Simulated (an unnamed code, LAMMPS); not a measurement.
# Na+ BF4- in diglyme at 300 K (144 atoms) in motion, part 3 of 3

How do the atoms of Na+ BF4- in diglyme at 300 K (144 atoms) move, and what local order do they keep?

unnamed code; Kohn-Sham DFT, PBE+D3(BJ), PAW (set soft_2), plane waves.

The cell: 36 C, 18 O, 84 H, 1 B, 4 F and 1 Na. The network of contacts between molecules at the start is that of the classical potential that made the cell. The density was typed from a rule of thumb and may lie off the real one at this temperature. The Brillouin zone is sampled at Γ only, in a cell whose shortest periodic width is 11 Å.

So far. Step 4 (Dynamics at 300 K): Over the second half of 210 fs the temperature averages 318 K with swings of 16 K r.m.s. From first frame to last H has the largest mean square displacement, 0.72 Å² at the end; the farthest move is 2.00 Å. The run spans 0.21 ps, too short for its means to be equilibrium values.

### Step 6. Single point at the last frame

The last frame is solved again with fuller output, to read the electronic structure of a thermally displaced geometry.

File input.yaml:

```yaml
crystal:
  lattice:
    - [11.48032, 0.0, 0.0]
    - [0.0, 11.48032, 0.0]
    - [0.0, 0.0, 11.48032]
  atoms:
    - { symbol: C, position: [0.01924, 0.06143, 0.36782] }
    - { symbol: O, position: [0.98099, 0.17633, 0.3945] }
    - { symbol: C, position: [0.01385, 0.20948, 0.51049] }
    - { symbol: C, position: [0.94361, 0.14952, 0.60522] }
    - { symbol: O, position: [0.98657, 0.19625, 0.70938] }
    - { symbol: C, position: [0.9169, 0.18179, 0.81082] }
    - { symbol: C, position: [0.81336, 0.26794, 0.80071] }
    - { symbol: O, position: [0.86105, 0.37584, 0.84495] }
    - { symbol: C, position: [0.76893, 0.46363, 0.83493] }
    - { symbol: H, position: [0.98207, 0.0519, 0.27927] }
    - { symbol: H, position: [0.98027, 0.00124, 0.42975] }
    - { symbol: H, position: [0.11548, 0.06915, 0.3678] }
    - { symbol: H, position: [0.00756, 0.30495, 0.5189] }
    - { symbol: H, position: [0.11244, 0.19233, 0.5283] }
    - { symbol: H, position: [0.84668, 0.16799, 0.58745] }
    - { symbol: H, position: [0.96162, 0.05023, 0.60451] }
    - { symbol: H, position: [0.97707, 0.20352, 0.8823] }
    - { symbol: H, position: [0.88777, 0.09293, 0.81939] }
    - { symbol: H, position: [0.73452, 0.24685, 0.84554] }
    - { symbol: H, position: [0.78811, 0.27729, 0.70534] }
    - { symbol: H, position: [0.68492, 0.43329, 0.86945] }
    - { symbol: H, position: [0.7946, 0.5488, 0.87271] }
    - { symbol: H, position: [0.74567, 0.47607, 0.74497] }
    - { symbol: C, position: [0.22016, 0.03299, 0.69628] }
    - { symbol: O, position: [0.30359, 0.99453, 0.78854] }
    - { symbol: C, position: [0.27364, 0.88152, 0.83955] }
    - { symbol: C, position: [0.30996, 0.88628, 0.96748] }
    - { symbol: O, position: [0.23992, 0.95967, 0.04408] }
    - { symbol: C, position: [0.22889, 0.09138, 0.01862] }
    - { symbol: C, position: [0.21299, 0.16314, 0.12902] }
    - { symbol: O, position: [0.29363, 0.25246, 0.16068] }
    - { symbol: C, position: [0.37305, 0.20814, 0.2475] }
    [... 106 atom lines left out ...]
    - { symbol: B, position: [0.48711, 0.57306, 0.04248] }
    - { symbol: F, position: [0.3711, 0.60981, 0.0659] }
    - { symbol: F, position: [0.51622, 0.61669, 0.93716] }
    - { symbol: F, position: [0.48138, 0.44811, 0.01838] }
    - { symbol: F, position: [0.56021, 0.61225, 0.13012] }
    - { symbol: Na, position: [0.28392, 0.44192, 0.04499] }
kpoints:
  mp_grid: { grid: [1, 1, 1] }
hamiltonian:
  xc: pbe
  dispersion: d3bj
scf:
  occupations: { method: fixed }
output:
  forces: true
  stress: true
  populations: intrinsic
  dos:
    method: { smearing: { sigma: 0.15 } }
    de: 0.1
    projected: { site_lists: { B: [B], C: [C], F: [F], H: [H], Na: [Na] } }
  eigenvalues: true
  write_density: true
  write_potential: true
  volumetric_format: npy
  elf: true
```

Started as:

```bash
dft run input.yaml --threads 4 --pin off --max-ram 8192MiB --backend cpu --events-out ev --progress --plain --runs-dir out
```

Numbers of over 12 decimals in the logs are rounded to 6 here.

The program printed:

```text
[...]
Crystal: 144 atoms, lattice volume = 1513.080 Å³
Basis set: ecut = 420 eV, 29423 PW (Γ), exchange–correlation on 160×160×160 points (8 copies of the dense FFT grid, shifted against one another)
Bands: 332, of which v1, the nominal top of the filled ones, is band 188 counted from 1 (187 counted from 0)
Symmetry: 1 space group operations
[...]
k-points: 1
[...]
SCF iter   1: F=—  HF=-25461.007359 eV  |F-HF|=—  |Δ(HF+E_count)|=         —  Δρ=5.43e-3  dr2=5.29e-1  ethr=1.77e-3  ⟨swp⟩=4.0  Hψ=1167  notcnv=0  defer=141
[...]
SCF iter  10: F=-25460.921177 eV  HF=-25460.921177 eV  |F-HF|=5.33e-9  |Δ(HF+E_count)|=   2.94e-8  Δρ=1.03e-6  dr2=1.52e-8  ethr=2.66e-11  ⟨swp⟩=21.0  Hψ=3273  notcnv=0
SCF 1 converged in 10 iterations: F = -25460.921177 eV  dr2 = 1.52e-8
[...]
WARN: The input density's exchange-correlation potential varies sharply where the density is thin. Do not read a vacuum level from v_tot or v_xc, or from such a field of the output density. On a cell that repeats whose density bears no net charge and no dipole along the vacuum's axis use v_es (v_loc + v_h of the components); [...]
SCF converged after 10 iterations
Free energy (F): -25460.921177 eV
[...]
Internal energy: -25460.921177 eV  (E = F + TS)
E sigma→0 (E₀):  -25460.921177 eV
Fermi energy:    -0.836440 eV
[...]
--- Forces (eV/Å), atoms counted from 1 ---
  atom   1  C     -0.28568900     1.46838810    -0.83397092
  atom   2  O      0.00952233     0.81720610     1.25631906
  atom   3  C      1.59169237    -0.08622964    -0.36574550
  atom   4  C     -0.61223031    -1.00091890    -0.55357266
  atom   5  O      0.47518125     0.23342778     0.20023628
  atom   6  C     -0.66595324     0.74192479    -0.72311483
  atom   7  C      1.85286216     0.52186345    -0.68336403
  atom   8  O     -1.90366996     0.73417259    -0.23967071
  atom   9  C      0.43103156    -0.29293771     0.32343644
  atom  10  H      0.47999231    -0.69598637     0.25281016
  atom  11  H      0.28429784    -0.64877648     0.01003366
  atom  12  H     -0.14228440    -0.96363967    -0.00984673
  atom  13  H     -0.40384822    -0.20211605    -0.15400503
  atom  14  H     -1.31643911    -0.01667081    -0.45411227
[...]
atom 143  F      0.10887625    -0.68086139     0.25159994
  atom 144  Na     0.06614799    -0.51829941     0.08902718
  max |Σ_I F_I| component: 6.08e-5 eV/Å
--- Stress (GPa, compression-positive) ---
       -0.877378       0.015399      -0.124569
        0.015400      -0.581411      -0.388428
       -0.124569      -0.388428      -0.675401
  P = ⅓ Tr σ = -0.7114 GPa (-7.114 kbar)
--- Band table (eV) ---
[...]
--- intrinsic populations: 144 sites ---
  site symbol       q [e]
     0      C      4.2826
     1      O      6.3895
     2      C      4.0907
[...]
143     Na      8.2098
  spilling = 0.000000 (of n_electrons = 376.000000)
```

Wall time 20 s (4 threads of Arm Neoverse V2, shared host); peak memory 1.8 GiB; 75 s of CPU time.

The program notes that the exchange-correlation potential is rough where the density is thin.

The run gave:

| Property | Result |
| --- | --- |
| free energy | -25460.9212 eV |
| free energy per atom | -176.8120 eV/atom |
| SCF cycles | 10 |
| pressure | -0.7114 GPa |
| r.m.s. force component | 0.7998 eV/Å |
| longest force | 3.589 eV/Å |
| Fermi energy | -0.8364 eV |
| gap (highest filled to lowest empty level) | 4.495 eV |

Neighbours are counted within 1.34 Å (H-C), 1.85 Å (C-C), 1.73 Å (C-O), 3.08 Å (O-Na), 1.72 Å (F-B), 2.88 Å (F-Na), the cutoffs taken from the dynamics.

Length of the force by element and coordination:

```csv
element,coordination,atoms,mean length of the force (eV/Å),spread,least,most
B,all,1,0.435,0,0.435,0.435
C,all,36,1.78,0.795,0.613,3.59
F,all,4,1.29,0.675,0.734,2.41
F,1,2,1.57,0.837,0.734,2.41
F,2,2,1.00,0.221,0.779,1.22
H,all,84,0.945,0.47,0.151,2.58
Na,all,1,0.53,0,0.53,0.53
O,all,18,1.32,0.529,0.242,2.13
O,2,14,1.37,0.559,0.242,2.13
O,3,4,1.16,0.368,0.819,1.78
```

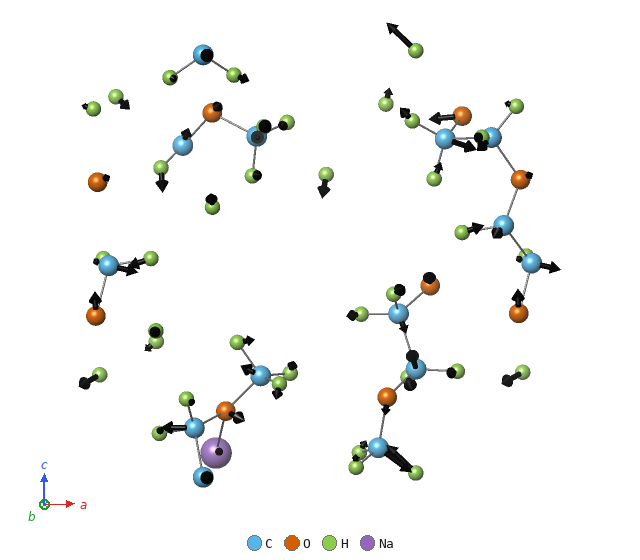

Forces as arrows; the longest in the cell is 3.59 eV/Å. Drawn is a slice 4 Å thick, seen along the normal of the ac plane. Bonds to atoms that aren't drawn are left out.

Intrinsic-atomic-orbital charges by element and coordination:

```csv
element,coordination,atoms,mean charge (e),spread,least,most
B,all,1,0.854,0,0.854,0.854
C,all,36,-0.174,0.0838,-0.306,-0.0907
F,all,4,-0.439,0.0161,-0.461,-0.419
F,1,2,-0.424,0.0054,-0.429,-0.419
F,2,2,-0.453,0.008,-0.461,-0.445
H,all,84,0.161,0.0197,0.111,0.200
Na,all,1,0.790,0,0.790,0.790
O,all,18,-0.397,0.0191,-0.436,-0.367
O,2,14,-0.395,0.0199,-0.436,-0.367
O,3,4,-0.402,0.0146,-0.422,-0.383
```

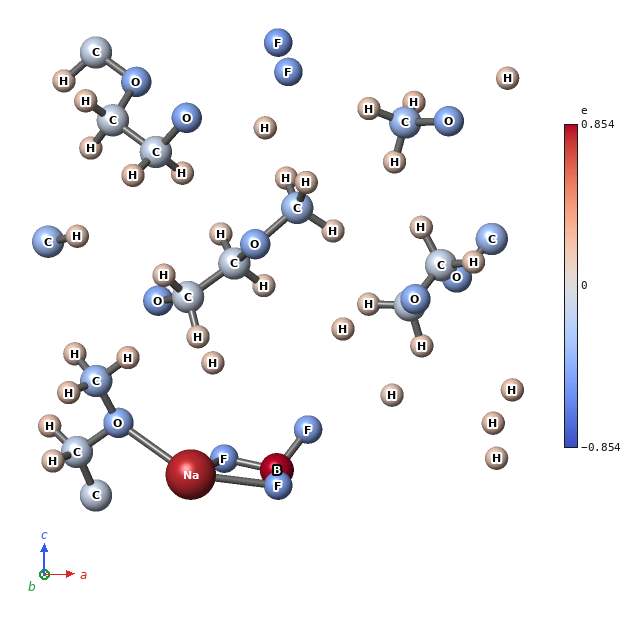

Atoms coloured by intrinsic-atomic-orbital charge. Drawn is a slice 4 Å thick, seen along the normal of the ac plane. Bonds to atoms that aren't drawn are left out.

Density of states as counts of states in windows of 1 eV (from the Fermi level), total and the larger projections:

```csv
from (eV),to (eV),total,C p,H s,F p
-10,-9,18.4,4.5,5.1,0.0
-9,-8,4.5,1.2,1.3,0.0
-8,-7,16.1,7.3,2.4,1.5
-7,-6,41.2,20.0,6.8,2.4
-6,-5,40.8,18.9,7.5,2.5
-5,-4,27.0,13.8,7.3,0.5
-4,-3,43.1,19.1,10.5,7.6
-3,-2,35.3,9.1,6.7,6.4
-2,-1,15.5,3.0,2.6,1.2
-1,0,30.8,3.2,5.7,0.0
0,1,2.2,0.3,0.3,0.0
1,4,0.0,0.0,0.0,0.0
4,5,5.8,0.9,2.0,0.0
```

With fixed occupations the program's Fermi level is the highest filled level; weight inside the gap is the broadening of levels at its edges.

Between -26 and -10 eV lie 99 more states.

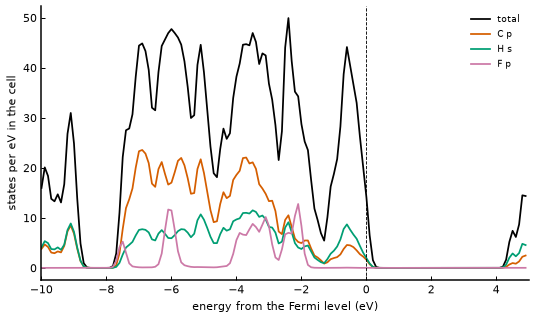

Total and projected density of states, with the broadening of the input.

Not all projections were asked for or kept, so they needn't add up to the total.

The levels nearest the highest filled one (over half full), pooled over k-points and spins:

```csv
level less the highest filled one (eV),occupation
-0.388,2
-0.322,2
-0.248,2
-0.218,2
-0.0821,2
0,2
4.49,0
4.82,0
4.84,0
5.09,0
5.14,0
5.21,0
```

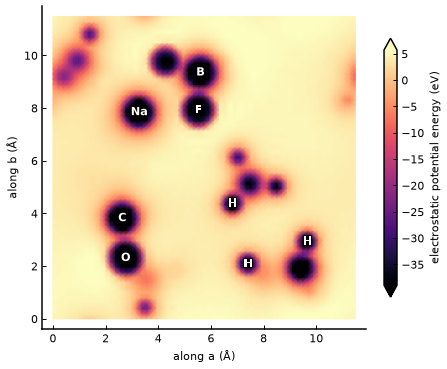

Electrostatic potential energy in the ab plane at fractional z = 0.034, with atoms of O and C and H and B and F and Na within 0.2 Å of it. With pseudopotentials it is smooth inside the atoms' cores, unlike the true potential. The map starts off the cell's origin, so that atoms lie inside it.

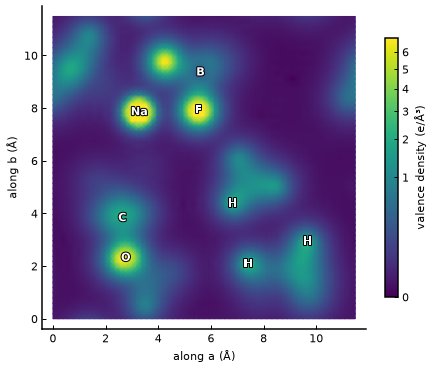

Valence density in the ab plane at fractional z = 0.034, with atoms of O and C and H and B and F and Na within 0.2 Å of it. It is the smooth field of the valence electrons, not physical close to the nuclei. The map starts off the cell's origin, so that atoms lie inside it. The colour scale is stretched toward low values.

Mean intrinsic-atomic-orbital charges: B +0.85, C -0.17, F -0.44, H +0.16, Na +0.79, O -0.40 e.

Local excerpt of 9 atoms (numbers count through the whole input) about C49, which bears the longest force; x, y, z are measured from there.

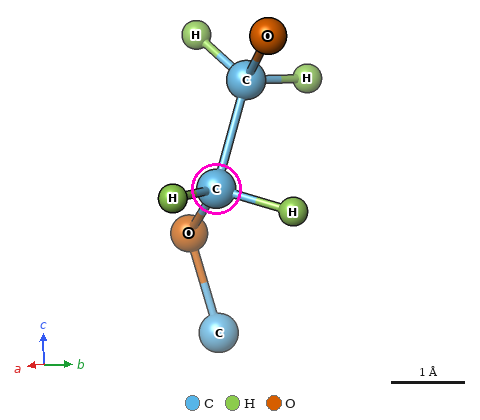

The atoms of the table, within 2.5 Å (arrows a, b, c point along x, y, z); some may hide others; the central atom is ringed.

```csv
atom,x,y,z,distance (Å),bonds,intrinsic-atomic-orbital charge (e),Fx,Fy,Fz (eV/Å)
C49,0.00,0.00,0.00,0.00,4,-0.11,-0.05,3.52,0.72
H60,1.11,-0.10,-0.06,1.12,1,0.15,-0.59,-0.85,-0.06
H59,-0.14,1.12,-0.32,1.17,1,0.12,0.11,-1.62,-0.60
O48,-0.85,-0.88,-0.68,1.40,2,-0.37,-0.08,0.09,-0.79
C50,-0.46,0.27,1.48,1.58,4,-0.14,0.34,-0.13,-0.88
H62,-1.44,0.72,1.44,2.16,1,0.16,-0.72,0.72,-0.17
H61,-0.65,-0.59,2.09,2.27,1,0.19,0.53,-1.11,0.52
C47,-1.06,-0.58,-2.08,2.41,4,-0.27,2.00,-0.14,-1.47
O51,0.46,1.12,2.16,2.48,2,-0.38,-0.17,-1.24,0.83
```

The column of bonds counts only the pairs H-C within 1.34 Å, C-C within 1.85 Å, C-O within 1.73 Å, O-Na within 3.08 Å, F-B within 1.72 Å, F-Na within 2.88 Å; other neighbours, such as metal atoms beside each other in a compound, aren't counted, and periodic images can show an atom twice.

### Step 7. What came out

* mean temperature, second half: 318 K
* temperature swing, second half: 16.2 K
* free energy per atom: -176.8120 eV/atom
* pressure: -0.7114 GPa
* r.m.s. force component: 0.7998 eV/Å
* gap (highest filled to lowest empty level): 4.495 eV
* wall time of the 3 DFT runs: 38 min

**Reading.** Over the second half of 210 fs the temperature averages 318 K with swings of 16 K r.m.s. The run spans 0.21 ps, too short for its means to be equilibrium values. Counting bonds as in the table, all B atoms have 4, all C atoms have 4, 50 % of F atoms have 1 and as many 2 and all H atoms have 1 bonded neighbour. Between filled and empty levels lie 4.49 eV (at Γ alone); a semilocal functional tends to put such gaps too low. In a disordered cell it changes from sample to sample and from frame to frame.

What to keep in mind: The network of contacts between molecules at the start is that of the classical potential that made the cell; DFT moved the atoms only locally, and no bond changed. The pressure of a single frame lacks the kinetic term, about 0.42 GPa here.

[Logs are printed without paths, hosts, clocks, repeated set-up lines and the standing remarks that a program may print on its own settings, such as how far it seeks lower states.]

[Hosts, paths, dates, database ids (printed as entryN), source tags and the programs' standing remarks are cut or masked in the printed files.]
